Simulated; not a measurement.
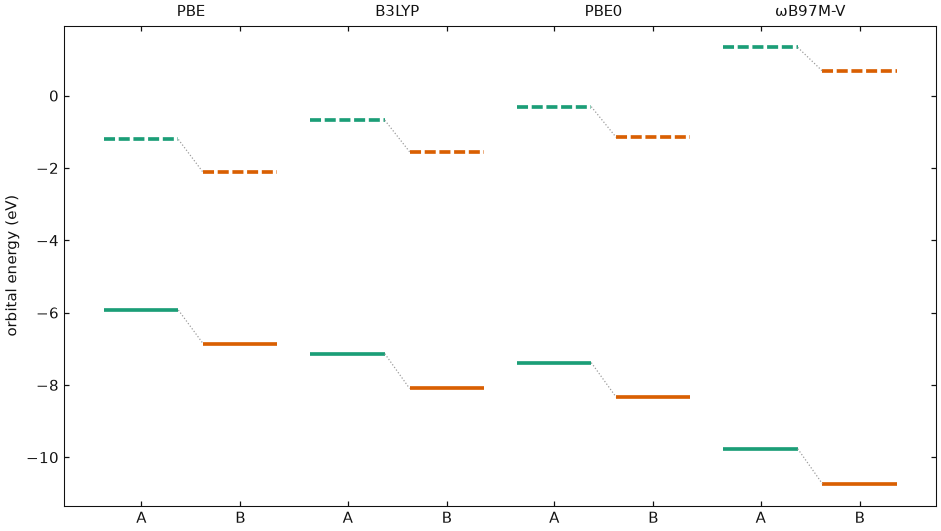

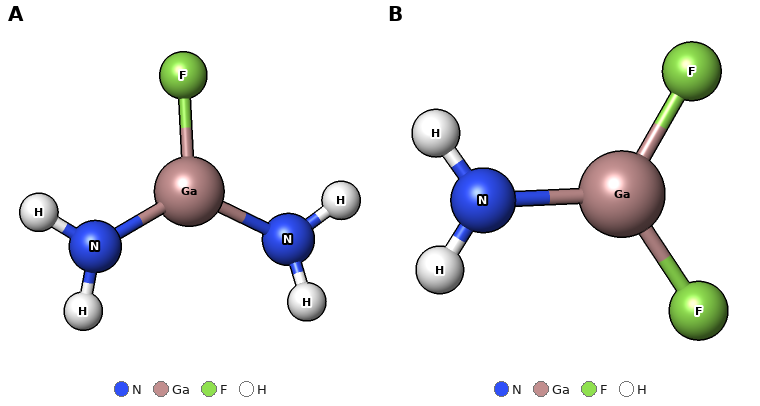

One change: A, GaN₂H₄F (SMILES [NH2][Ga]([NH2])[F]), becomes B, GaNH₂F₂ (SMILES [NH2][Ga]([F])[F]). NH₂ on Ga is replaced by F. HOMO (solid) and LUMO (dashed) computed in def2-TZVPP at PBE0-D4/def2-TZVP geometries, both minima by their frequencies, gas phase. Empty levels above zero depend strongly on the basis.

**What does the change do to HOMO and LUMO?**

PBE: the HOMO falls by 0.93 eV, the LUMO falls by 0.91 eV, and the separation goes from 4.72 to 4.74 eV. B3LYP: the HOMO falls by 0.96 eV, the LUMO falls by 0.87 eV, and the separation goes from 6.46 to 6.55 eV. PBE0: the HOMO falls by 0.95 eV, the LUMO falls by 0.85 eV, and the separation goes from 7.08 to 7.18 eV. ωB97M-V: the HOMO falls by 0.97 eV, the LUMO falls by 0.66 eV, and the separation goes from 11.10 to 11.41 eV.

**Do the functionals agree on the effect?**

They agree on the direction for both levels; the HOMO shift lies between −0.97 and −0.93 eV and the LUMO shift between −0.91 and −0.66 eV, while the separations themselves differ by up to 6.7 eV between functionals.
